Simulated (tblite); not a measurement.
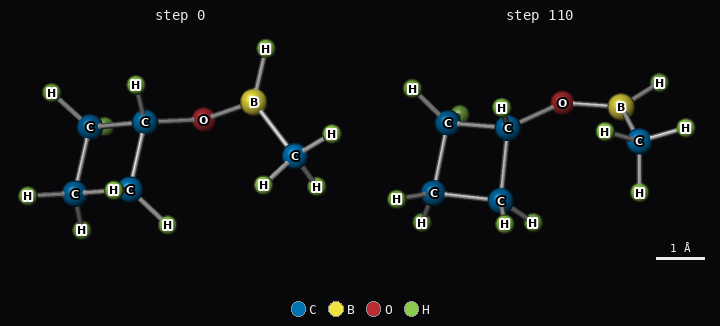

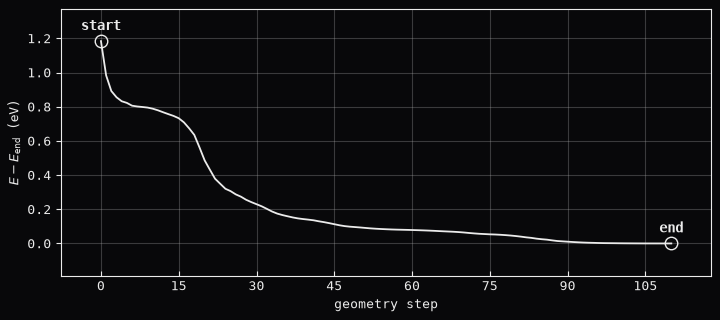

First and last geometry of a relaxation of C5H11BO, with the history of the run. The picture is a ball-and-stick view, seen at a tilt.

Computed with GFN2-xTB geometry optimisation, gas phase in tblite. 

**What do the curves and the structures tell?**

It converged. The atom that moves furthest after the best rigid fit is an H atom (1.55 Å). Largest moves by element: H 1.55 Å, C 0.57 Å, O 0.39 Å, B 0.36 Å. Among the contacts that change: B–O 1.459 → 1.330 Å, C–H 1.115 → 1.088 Å, C–C 1.515 → 1.537 Å, B–C 1.605 → 1.592 Å. Among the angles between lasting bonds that change: B–O–C 109.6° → 125.6°, O–B–H 120.6° → 113.7°, O–C–H 116.6° → 109.8°. Among other motions, torsion angles change about B–O by about 95°, C–O by about 20°. The energy falls by 1.184 eV in 110 geometry steps.

The GFN2-xTB geometry optimisation behind this (18 atoms in its input) took 0.51 s on one thread of Arm Neoverse V2, with a peak memory of 0.18 GiB. The host was shared with other jobs.
